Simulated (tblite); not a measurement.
# Geometry relaxation, with input and output: Ge$_{22}$H$_{36}$

The run: geometry relaxation of Ge$_{22}$H$_{36}$. Method and program: GFN2-xTB geometry optimisation, gas phase (tblite 0.8.0).

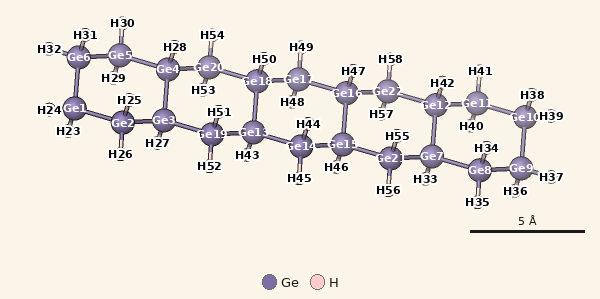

**Figure 1.** The input geometry (ball-and-stick view, seen at a tilt; atoms are numbered from 1 in the order of the input). Sticks mark near contacts.

## Summary

| quantity | value |
| --- | --- |
| outcome | converged |
| total energy | −1660.1348 eV |
| HOMO | −9.91 eV |
| LUMO | −7.36 eV |
| point group | C2h |
| dipole moment | 0.03 D |
| hardware | 4 CPU threads, shared host |
| wall time | 6.8 s (CPU time 8.8 s) |
| peak memory | 0.16 GiB |

## The input
```
{"job": {"kind": "relax", "xc": "GFN2-xTB", "basis": "xTB"}, "charge": 0, "multiplicity": 1}
Ge    10.032200     1.156100    -0.401600
Ge     8.018600     2.318300     0.393100
Ge     6.021600     1.155600    -0.399000
Ge     6.015700    -1.153500     0.393800
Ge     8.020800    -2.316900    -0.396600
Ge    10.024000    -1.158400     0.397400
Ge    -6.016300     1.159600    -0.403300
Ge    -8.018400     2.318400     0.401500
Ge   -10.024600     1.155800    -0.400400
Ge   -10.030100    -1.158700     0.401600
Ge    -8.023900    -2.316900    -0.402100
Ge    -6.018900    -1.159900     0.400000
Ge     2.002100     1.158600    -0.395000
Ge     0.002200     2.315100     0.397300
Ge    -2.007700     1.163000    -0.399800
Ge    -2.007400    -1.157300     0.406300
Ge     0.000400    -2.313800    -0.399100
Ge     2.004400    -1.161300     0.399000
Ge     4.010300     2.317500     0.402500
Ge     4.013700    -2.314800    -0.397300
Ge    -4.013200     2.319500     0.401500
Ge    -4.011800    -2.314200    -0.400200
H     10.030700     1.162500    -1.923400
H     11.273300     1.875400     0.105300
H      8.022300     2.318300     1.930900
H      8.015700     3.758400    -0.104300
H      6.017100     1.160200    -1.930700
H      6.015800    -1.157300     1.931200
H      8.022400    -2.315300    -1.932000
H      8.022900    -3.758900     0.110200
H     10.030900    -1.157300     1.928900
H     11.275600    -1.878400    -0.106600
H     -6.017400     1.158000    -1.931900
H     -8.019700     2.314400     1.933700
H     -8.020600     3.761100    -0.110100
H    -10.026800     1.160100    -1.932900
H    -11.278300     1.879800     0.102700
H    -10.026400    -1.155400     1.927400
H    -11.276400    -1.883600    -0.106900
H     -8.026600    -2.312300    -1.928800
H     -8.021900    -3.761600     0.110600
H     -6.010500    -1.163500     1.933700
H      2.010400     1.158900    -1.933600
H      0.002600     2.315200     1.928200
H     -0.003700     3.761000    -0.104400
H     -2.007400     1.159500    -1.933400
H     -2.003100    -1.157800     1.929400
H     -0.000300    -2.313100    -1.927700
H      0.001600    -3.758900     0.107000
H      2.007400    -1.157200     1.932000
H      4.010000     2.308400     1.933100
H      4.017500     3.760600    -0.107100
H      4.010500    -2.316100    -1.929900
H      4.007500    -3.760900     0.103800
H     -4.010200     2.314800     1.931500
H     -4.011400     3.762300    -0.106200
H     -4.004300    -2.321400    -1.931900
H     -4.008200    -3.751700     0.106100
```

The first line tells a small driver script what to run in tblite; the rest is the geometry in Å.

Launch command:
```bash
OMP_NUM_THREADS=4 python <driver script> task.json out
```

## Log
```
step      E/eV     max force
  0   -1659.10055    0.955
  1   -1659.30487    0.650
  2   -1659.65274    0.414
  3   -1659.72498    0.408
  4   -1659.92429    0.278
  5   -1659.94368    0.144
  6   -1659.95140    0.118
  7   -1659.95634    0.099
  8   -1659.96268    0.148
  9   -1659.96794    0.132
 10   -1659.97460    0.135
 11   -1659.98201    0.148
 12   -1659.98958    0.144
 13   -1659.99575    0.129
 14   -1660.00120    0.129
 15   -1660.00659    0.105
 16   -1660.01135    0.099
 17   -1660.01516    0.077
 18   -1660.01879    0.080
 19   -1660.02310    0.086
 20   -1660.02843    0.108
 21   -1660.03457    0.113
 22   -1660.04125    0.113
 23   -1660.04844    0.132
 24   -1660.05575    0.125
 25   -1660.06374    0.136
 26   -1660.07171    0.155
 27   -1660.08053    0.175
 28   -1660.09024    0.156
 29   -1660.09945    0.144
 30   -1660.10640    0.132
 31   -1660.11155    0.110
 32   -1660.11585    0.097
 33   -1660.11967    0.094
 34   -1660.12305    0.089
 35   -1660.12537    0.086
 36   -1660.12675    0.071
 37   -1660.12893    0.042
 38   -1660.12949    0.032
 39   -1660.13012    0.038
 40   -1660.13060    0.038
 41   -1660.13146    0.047
 42   -1660.13252    0.058
 43   -1660.13368    0.047
 44   -1660.13443    0.034
 45   -1660.13478    0.018
```

## Trajectory as extended XYZ (Å, eV, eV/Å), 4 of the 24 frames kept, from step=0 to step=45
```
58
Properties=species:S:1:pos:R:3:forces:R:3 step=0 energy=-1659.10055
Ge   10.0322    1.1561   -0.4016   -0.4880  -0.2190   0.5900
Ge    8.0186    2.3183    0.3931    0.3050  -0.5570  -0.4240
Ge    6.0216    1.1556   -0.3990   -0.0830   0.4280   0.7130
Ge    6.0157   -1.1535    0.3938    0.0440  -0.4100  -0.6270
Ge    8.0208   -2.3169   -0.3966    0.1920   0.4920   0.4790
Ge   10.0240   -1.1584    0.3974   -0.3310   0.2230  -0.4830
Ge   -6.0163    1.1596   -0.4033   -0.0100   0.3270   0.7980
Ge   -8.0184    2.3184    0.4015   -0.2340  -0.4960  -0.5610
Ge  -10.0246    1.1558   -0.4004    0.3390  -0.1790   0.5110
Ge  -10.0301   -1.1587    0.4016    0.3940   0.2110  -0.5800
Ge   -8.0239   -2.3169   -0.4021   -0.2290   0.4630   0.6320
Ge   -6.0189   -1.1599    0.4000   -0.0040  -0.3230  -0.7370
Ge    2.0021    1.1586   -0.3950    0.0680   0.3200   0.6650
Ge    0.0022    2.3151    0.3973   -0.0570  -0.4990  -0.6010
Ge   -2.0077    1.1630   -0.3998    0.0100   0.3020   0.7640
Ge   -2.0074   -1.1573    0.4063    0.0140  -0.3160  -0.9010
Ge    0.0004   -2.3138   -0.3991   -0.0450   0.5150   0.6470
Ge    2.0044   -1.1613    0.3990    0.0270  -0.3140  -0.7390
Ge    4.0103    2.3175    0.4025    0.0340  -0.5720  -0.6340
Ge    4.0137   -2.3148   -0.3973   -0.0330   0.5080   0.5610
Ge   -4.0132    2.3195    0.4015    0.0070  -0.5380  -0.6300
Ge   -4.0118   -2.3142   -0.4002    0.0100   0.5750   0.5770
H    10.0307    1.1625   -1.9234    0.1920   0.1000   0.1150
H    11.2733    1.8754    0.1053    0.0540   0.0070  -0.2700
H     8.0223    2.3183    1.9309   -0.0310   0.2100  -0.2900
H     8.0157    3.7584   -0.1043   -0.0080   0.0270   0.2640
H     6.0171    1.1602   -1.9307    0.0030  -0.0470   0.0170
H     6.0158   -1.1573    1.9312   -0.0030   0.0450  -0.0810
H     8.0224   -2.3153   -1.9320   -0.0180  -0.2210   0.2580
H     8.0229   -3.7589    0.1102   -0.0060   0.0230  -0.2940
H    10.0309   -1.1573    1.9289    0.1770  -0.1030  -0.2280
H    11.2756   -1.8784   -0.1066   -0.0170   0.0280   0.2910
H    -6.0174    1.1580   -1.9319    0.0030  -0.0360  -0.0150
H    -8.0197    2.3144    1.9337    0.0250   0.2240  -0.2250
H    -8.0206    3.7611   -0.1101    0.0040  -0.0430   0.3100
H   -10.0268    1.1601   -1.9329   -0.1790   0.0990   0.2330
H   -11.2783    1.8798    0.1027    0.0450  -0.0470  -0.3030
H   -10.0264   -1.1554    1.9274   -0.1920  -0.1120  -0.1620
H   -11.2764   -1.8836   -0.1069    0.0100   0.0350   0.3040
H    -8.0266   -2.3123   -1.9288    0.0290  -0.2260   0.1630
H    -8.0219   -3.7616    0.1106    0.0050   0.0690  -0.3200
H    -6.0105   -1.1635    1.9337   -0.0040   0.0420  -0.0420
H     2.0104    1.1589   -1.9336   -0.0090  -0.0360   0.0930
H     0.0026    2.3152    1.9282   -0.0010   0.2130  -0.2030
H    -0.0037    3.7610   -0.1044    0.0110  -0.0150   0.3000
H    -2.0074    1.1595   -1.9334   -0.0030  -0.0400   0.0420
H    -2.0031   -1.1578    1.9294   -0.0050   0.0380   0.0790
H    -0.0003   -2.3131   -1.9277    0.0020  -0.2160   0.1830
H     0.0016   -3.7589    0.1070    0.0010   0.0210  -0.3070
H     2.0074   -1.1572    1.9320   -0.0040   0.0350  -0.0320
H     4.0100    2.3084    1.9331    0.0050   0.2330  -0.1990
H     4.0175    3.7606   -0.1071    0.0000  -0.0150   0.3150
H     4.0105   -2.3161   -1.9299    0.0020  -0.2110   0.2240
H     4.0075   -3.7609    0.1038    0.0150   0.0220  -0.2940
H    -4.0102    2.3148    1.9315   -0.0070   0.2200  -0.1990
H    -4.0114    3.7623   -0.1062   -0.0090  -0.0080   0.3060
H    -4.0043   -2.3214   -1.9319   -0.0040  -0.2050   0.2250
H    -4.0082   -3.7517    0.1061   -0.0070  -0.0520  -0.2760
58
Properties=species:S:1:pos:R:3:forces:R:3 step=8 energy=-1659.96268
Ge   10.0149    1.1401   -0.3571    0.0400   0.0080  -0.0030
Ge    8.0414    2.2837    0.3480    0.0270   0.0440   0.0210
Ge    6.0295    1.1664   -0.3353   -0.0020   0.0710   0.0970
Ge    6.0285   -1.1650    0.3332    0.0040  -0.0720  -0.0760
Ge    8.0405   -2.2836   -0.3482    0.0280  -0.0390  -0.0120
Ge   10.0134   -1.1397    0.3559    0.0520  -0.0110   0.0200
Ge   -6.0291    1.1669   -0.3355   -0.0020   0.0500   0.1160
Ge   -8.0408    2.2836    0.3493   -0.0280   0.0310   0.0000
Ge  -10.0135    1.1398   -0.3575   -0.0510   0.0130  -0.0200
Ge  -10.0154   -1.1397    0.3566   -0.0430  -0.0060   0.0080
Ge   -8.0432   -2.2835   -0.3483   -0.0190  -0.0380   0.0050
Ge   -6.0294   -1.1672    0.3339   -0.0040  -0.0520  -0.1010
Ge    2.0074    1.1639   -0.3352    0.0180   0.0500   0.0830
Ge    0.0008    2.2822    0.3389   -0.0110   0.0210  -0.0170
Ge   -2.0079    1.1662   -0.3358   -0.0080   0.0410   0.1050
Ge   -2.0084   -1.1620    0.3382   -0.0020  -0.0450  -0.1410
Ge   -0.0006   -2.2798   -0.3392   -0.0070  -0.0190   0.0260
Ge    2.0076   -1.1637    0.3361    0.0070  -0.0510  -0.1010
Ge    4.0167    2.2792    0.3423    0.0100   0.0220  -0.0180
Ge    4.0162   -2.2802   -0.3409    0.0040  -0.0260   0.0080
Ge   -4.0173    2.2820    0.3412   -0.0010   0.0150  -0.0180
Ge   -4.0159   -2.2790   -0.3422   -0.0010  -0.0150   0.0110
H    10.0694    1.1821   -1.8678    0.0380   0.0110  -0.0190
H    11.2746    1.8687    0.0494    0.0640   0.0240  -0.0120
H     8.0225    2.3609    1.8621    0.0130   0.0240  -0.0090
H     8.0268    3.7457   -0.0478    0.0240   0.0230   0.0040
H     6.0185    1.1558   -1.8634    0.0110  -0.0140  -0.0460
H     6.0178   -1.1538    1.8627    0.0120   0.0130   0.0280
H     8.0236   -2.3606   -1.8616    0.0130  -0.0280   0.0000
H     8.0315   -3.7446    0.0496    0.0190  -0.0280  -0.0060
H    10.0691   -1.1787    1.8680    0.0370  -0.0110   0.0020
H    11.2738   -1.8696   -0.0488    0.0560  -0.0180   0.0140
H    -6.0186    1.1545   -1.8626   -0.0110  -0.0110  -0.0570
H    -8.0214    2.3598    1.8618   -0.0140   0.0270   0.0100
H    -8.0301    3.7444   -0.0477   -0.0220   0.0330   0.0040
H   -10.0651    1.1803   -1.8699   -0.0370   0.0100  -0.0010
H   -11.2745    1.8700    0.0443   -0.0570   0.0190  -0.0140
H   -10.0676   -1.1775    1.8676   -0.0390  -0.0130   0.0190
H   -11.2740   -1.8721   -0.0465   -0.0640  -0.0190   0.0130
H    -8.0257   -2.3586   -1.8605   -0.0110  -0.0290  -0.0160
H    -8.0312   -3.7449    0.0482   -0.0220  -0.0260  -0.0070
H    -6.0138   -1.1582    1.8623   -0.0140   0.0150   0.0410
H     2.0095    1.1540   -1.8641   -0.0010  -0.0160  -0.0340
H     0.0015    2.3582    1.8531   -0.0010   0.0260   0.0100
H    -0.0017    3.7503   -0.0423    0.0040   0.0380   0.0060
H    -2.0078    1.1545   -1.8636   -0.0010  -0.0170  -0.0450
H    -2.0051   -1.1522    1.8633   -0.0040   0.0160   0.0770
H    -0.0001   -2.3569   -1.8531    0.0000  -0.0260  -0.0120
H     0.0006   -3.7478    0.0437   -0.0010  -0.0330  -0.0080
H     2.0074   -1.1526    1.8638    0.0010   0.0160   0.0480
H     4.0118    2.3553    1.8565    0.0060   0.0270   0.0070
H     4.0172    3.7477   -0.0409    0.0050   0.0220   0.0110
H     4.0111   -2.3589   -1.8556    0.0030  -0.0240  -0.0020
H     4.0110   -3.7489    0.0424    0.0100  -0.0200  -0.0080
H    -4.0117    2.3595    1.8553   -0.0060   0.0250   0.0080
H    -4.0138    3.7500   -0.0421   -0.0100   0.0280   0.0070
H    -4.0064   -2.3620   -1.8564   -0.0050  -0.0220  -0.0010
H    -4.0101   -3.7451    0.0458   -0.0090  -0.0370  -0.0050
58
Properties=species:S:1:pos:R:3:forces:R:3 step=29 energy=-1660.09945
Ge   10.2140    1.1495   -0.3382   -0.0190   0.0290  -0.0540
Ge    8.2264    2.3163    0.3592   -0.0230   0.0580   0.0440
Ge    6.1441    1.2080   -0.2557    0.1000  -0.0500   0.0300
Ge    6.1470   -1.2070    0.2544    0.0640   0.0450  -0.0110
Ge    8.2265   -2.3175   -0.3604   -0.0050  -0.0320  -0.0440
Ge   10.2143   -1.1495    0.3386   -0.0180  -0.0330   0.0430
Ge   -6.1451    1.2064   -0.2571   -0.0850  -0.0500   0.0450
Ge   -8.2249    2.3175    0.3595    0.0140   0.0330   0.0490
Ge  -10.2120    1.1501   -0.3404    0.0190   0.0210  -0.0400
Ge  -10.2125   -1.1489    0.3389    0.0200  -0.0240   0.0480
Ge   -8.2252   -2.3173   -0.3592    0.0050  -0.0360  -0.0650
Ge   -6.1448   -1.2089    0.2574   -0.0890   0.0600  -0.0420
Ge    2.0470    1.1951   -0.2695   -0.0630  -0.0030   0.0280
Ge   -0.0010    2.3238    0.3634    0.0150   0.0830   0.0980
Ge   -2.0479    1.1963   -0.2720    0.0600  -0.0180   0.0480
Ge   -2.0472   -1.1935    0.2721    0.0610   0.0180  -0.0670
Ge   -0.0002   -2.3213   -0.3618    0.0010  -0.0980  -0.1060
Ge    2.0475   -1.1939    0.2709   -0.0630   0.0150  -0.0450
Ge    4.0852    2.3168    0.3754    0.0420   0.0680   0.0800
Ge    4.0844   -2.3146   -0.3756    0.0730  -0.0690  -0.0720
Ge   -4.0857    2.3157    0.3758   -0.0590   0.0580   0.0720
Ge   -4.0844   -2.3156   -0.3749   -0.0510  -0.0730  -0.0630
H    10.2523    1.1997   -1.8542    0.0310   0.0030   0.0030
H    11.4972    1.8719    0.0332   -0.0230  -0.0020   0.0090
H     8.2523    2.4872    1.8735    0.0040  -0.0100  -0.0510
H     8.2367    3.7731   -0.0971    0.0050  -0.0750   0.0060
H     6.1325    1.2633   -1.7991    0.0010  -0.0200   0.0380
H     6.1320   -1.2664    1.7994    0.0060   0.0240  -0.0560
H     8.2522   -2.4879   -1.8742    0.0040   0.0070   0.0470
H     8.2368   -3.7715    0.0981    0.0030   0.0520  -0.0020
H    10.2512   -1.2000    1.8542    0.0320  -0.0030   0.0020
H    11.5001   -1.8687   -0.0324   -0.0300   0.0020  -0.0060
H    -6.1318    1.2682   -1.7996   -0.0030  -0.0260   0.0340
H    -8.2545    2.4853    1.8742   -0.0010  -0.0080  -0.0560
H    -8.2336    3.7725   -0.0963   -0.0050  -0.0550   0.0020
H   -10.2504    1.1952   -1.8559   -0.0310   0.0070  -0.0050
H   -11.4972    1.8698    0.0301    0.0260  -0.0010   0.0060
H   -10.2468   -1.1991    1.8549   -0.0380  -0.0030  -0.0030
H   -11.4984   -1.8675   -0.0332    0.0320   0.0020  -0.0010
H    -8.2543   -2.4864   -1.8747    0.0020   0.0080   0.0670
H    -8.2347   -3.7718    0.0981   -0.0050   0.0540  -0.0030
H    -6.1357   -1.2623    1.8006    0.0010   0.0200  -0.0370
H     2.0375    1.2434   -1.8089    0.0160  -0.0250   0.0070
H     0.0013    2.5214    1.8782   -0.0040  -0.0650  -0.0470
H     0.0031    3.7917   -0.0636   -0.0040  -0.0600  -0.0530
H    -2.0368    1.2426   -1.8102   -0.0170  -0.0230  -0.0040
H    -2.0372   -1.2399    1.8087   -0.0190   0.0220   0.0230
H    -0.0006   -2.5186   -1.8772    0.0000   0.0670   0.0530
H     0.0004   -3.7904    0.0637   -0.0010   0.0680   0.0520
H     2.0376   -1.2386    1.8089    0.0180   0.0200   0.0080
H     4.0617    2.5114    1.8870    0.0140  -0.0500  -0.0210
H     4.0852    3.7765   -0.0613    0.0020  -0.0040  -0.0510
H     4.0621   -2.5143   -1.8860    0.0080   0.0530   0.0130
H     4.0848   -3.7734    0.0635   -0.0010   0.0000   0.0550
H    -4.0610    2.5147    1.8860   -0.0120  -0.0540  -0.0130
H    -4.0864    3.7732   -0.0636    0.0000   0.0120  -0.0570
H    -4.0637   -2.5174   -1.8842   -0.0110   0.0610   0.0040
H    -4.0847   -3.7747    0.0621    0.0000  -0.0020   0.0630
58
Properties=species:S:1:pos:R:3:forces:R:3 step=45 energy=-1660.13478
Ge   10.2695    1.1477   -0.3487    0.0120   0.0040  -0.0030
Ge    8.2950    2.3202    0.3681   -0.0090   0.0100  -0.0020
Ge    6.2100    1.2085   -0.2143    0.0020   0.0060  -0.0080
Ge    6.2112   -1.2089    0.2148    0.0040   0.0000   0.0030
Ge    8.2959   -2.3203   -0.3688   -0.0080  -0.0100   0.0020
Ge   10.2697   -1.1475    0.3491    0.0090   0.0000  -0.0010
Ge   -6.2092    1.2092   -0.2151   -0.0050  -0.0020  -0.0080
Ge   -8.2937    2.3208    0.3682   -0.0010   0.0060  -0.0030
Ge  -10.2679    1.1477   -0.3500   -0.0120   0.0020  -0.0020
Ge  -10.2685   -1.1477    0.3497   -0.0100   0.0030  -0.0010
Ge   -8.2948   -2.3208   -0.3694    0.0100  -0.0060   0.0030
Ge   -6.2102   -1.2081    0.2145   -0.0090  -0.0030   0.0120
Ge    2.0655    1.2013   -0.2312    0.0070  -0.0020   0.0030
Ge    0.0004    2.3157    0.3910   -0.0060   0.0110   0.0010
Ge   -2.0653    1.2007   -0.2308   -0.0040   0.0050  -0.0010
Ge   -2.0656   -1.1998    0.2304   -0.0030   0.0030   0.0030
Ge   -0.0001   -2.3143   -0.3908    0.0050  -0.0080   0.0010
Ge    2.0658   -1.1994    0.2301    0.0090  -0.0020   0.0020
Ge    4.1318    2.3079    0.4048    0.0100   0.0060  -0.0020
Ge    4.1329   -2.3069   -0.4037   -0.0010  -0.0070   0.0020
Ge   -4.1318    2.3081    0.4039   -0.0020   0.0060  -0.0020
Ge   -4.1318   -2.3065   -0.4020   -0.0120  -0.0080   0.0000
H    10.3497    1.2040   -1.8622   -0.0010  -0.0020   0.0110
H    11.5382    1.8739    0.0568    0.0030   0.0000   0.0120
H     8.3596    2.5256    1.8725    0.0000  -0.0060  -0.0110
H     8.3015    3.7560   -0.1309   -0.0050   0.0000  -0.0020
H     6.1983    1.2863   -1.7540    0.0000   0.0020  -0.0050
H     6.1997   -1.2861    1.7539    0.0000  -0.0030   0.0100
H     8.3603   -2.5257   -1.8735   -0.0010   0.0050   0.0150
H     8.3014   -3.7556    0.1317   -0.0040   0.0000  -0.0010
H    10.3492   -1.2035    1.8624   -0.0010   0.0000  -0.0090
H    11.5385   -1.8728   -0.0567    0.0060  -0.0020  -0.0120
H    -6.1982    1.2856   -1.7548    0.0000   0.0040  -0.0050
H    -8.3602    2.5239    1.8732    0.0020  -0.0040  -0.0140
H    -8.3004    3.7567   -0.1304    0.0050   0.0010   0.0010
H   -10.3474    1.2024   -1.8638    0.0020  -0.0020   0.0140
H   -11.5379    1.8735    0.0535    0.0000  -0.0010   0.0120
H   -10.3475   -1.2023    1.8634    0.0020   0.0000  -0.0130
H   -11.5379   -1.8733   -0.0547   -0.0040  -0.0010  -0.0110
H    -8.3585   -2.5265   -1.8743   -0.0010   0.0060   0.0170
H    -8.3011   -3.7562    0.1309    0.0060  -0.0010   0.0000
H    -6.2004   -1.2850    1.7544    0.0000  -0.0020   0.0030
H     2.0647    1.2666   -1.7713    0.0070   0.0090   0.0020
H    -0.0003    2.5531    1.8957    0.0010  -0.0170   0.0000
H     0.0001    3.7568   -0.1074    0.0000   0.0080  -0.0100
H    -2.0646    1.2669   -1.7713   -0.0070   0.0070   0.0050
H    -2.0661   -1.2641    1.7708   -0.0040  -0.0080  -0.0040
H     0.0007   -2.5510   -1.8954   -0.0010   0.0160  -0.0010
H     0.0001   -3.7551    0.1075    0.0000  -0.0110   0.0110
H     2.0665   -1.2645    1.7707    0.0050  -0.0070  -0.0050
H     4.1162    2.5430    1.9101    0.0060  -0.0090  -0.0120
H     4.1340    3.7476   -0.0993    0.0070   0.0020   0.0040
H     4.1159   -2.5446   -1.9082    0.0090   0.0110   0.0060
H     4.1341   -3.7461    0.1008    0.0060  -0.0040   0.0000
H    -4.1159    2.5452    1.9086   -0.0080  -0.0100  -0.0090
H    -4.1348    3.7472   -0.1010   -0.0050   0.0050   0.0020
H    -4.1175   -2.5447   -1.9060   -0.0060   0.0120   0.0010
H    -4.1341   -3.7456    0.1016   -0.0050  -0.0090   0.0030
```

Hardware: 4 threads of Arm Neoverse V2. The machine was shared with other jobs.
